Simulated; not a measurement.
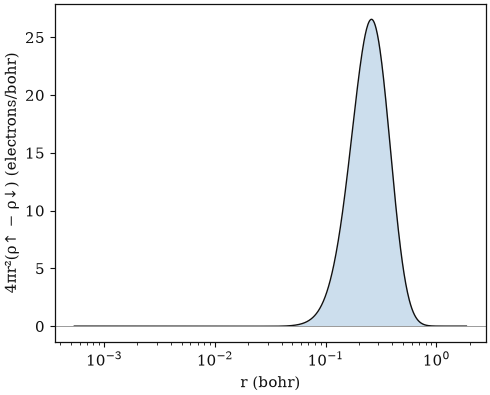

Np⁴⁰⁺ (Z = 93, 53 electrons); electrons: [Kr] 4d10 4f7 (high spin). Level of theory: non-relativistic Kohn-Sham, PBE, spin-polarised, spherical densities, point nucleus. Computed with the in-house radial solver.

```
Z 93
configuration [Kr] 4d10 4f7 5s0 5p0
relativity non-relativistic
functional pbe,pbe
spin polarised
nucleus point
```

The plot shows the radial spin density.

Question: What does the plot show?

Answer: The curve integrates to 7 unpaired electrons, held by 4f (+7). Its largest value, 26.5 electrons/bohr, lies near r = 0.26 bohr. Regions of the opposite sign are negligible. At the nucleus the spin density is −10.6 bohr⁻³.

The run behind this took 0.25 s of wall time on one thread (processor not recorded).
